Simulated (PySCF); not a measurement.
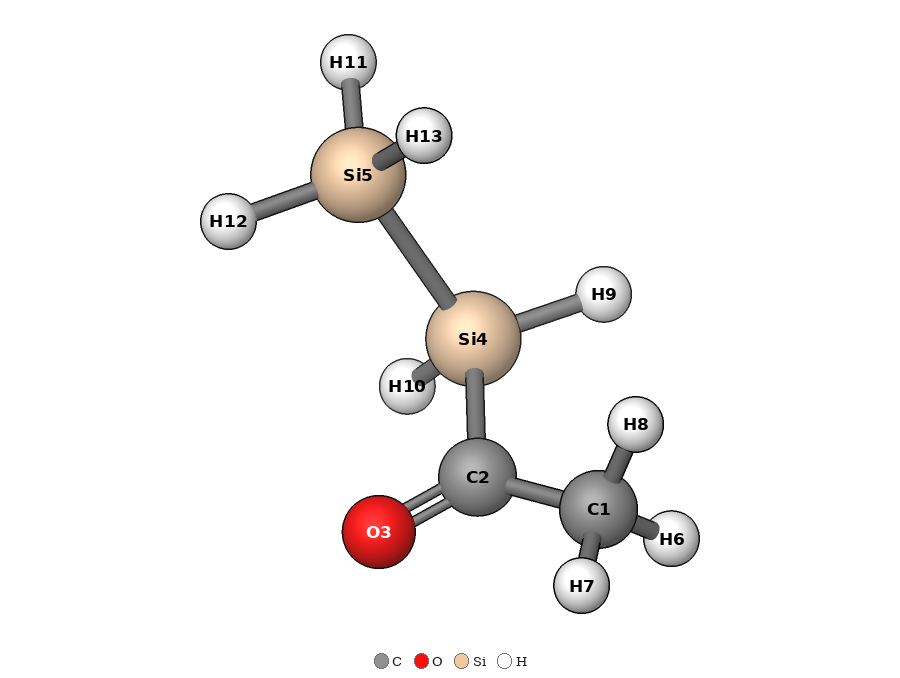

The geometry was computed by an optimisation with PBE0-D3(BJ)/def2-SVP. No frequency run is at hand to confirm it as a minimum. Properties computed with B3LYP/pcJ-1 indirect spin-spin coupling, non-relativistic, gas phase (PySCF 2.14.0). Isotopes: 13C, 1H, 17O, 29Si.

Give the spin–spin coupling constants of these pairs, with the number of bonds between them: C2/Si4, Si4/H10, Si5/H13, Si5/H11, Si5/H10, Si5/H9, C1/Si5, Si4/H8.

| pair | bonds apart | J (Hz) |
| --- | --- | --- |
| C2, Si4 | 1 | −56.4 |
| Si4, H10 | 1 | −224.2 |
| Si5, H13 | 1 | −207.9 |
| Si5, H11 | 1 | −213.5 |
| Si5, H10 | 2 | −5.6 |
| Si5, H9 | 2 | −8.2 |
| C1, Si5 | 3 | −0.7 |
| Si4, H8 | 3 | 1.0 |

Run time: the B3LYP/pcJ-1 indirect spin-spin coupling run behind this (13 atoms in its input) took 39 s on one thread (processor not recorded).
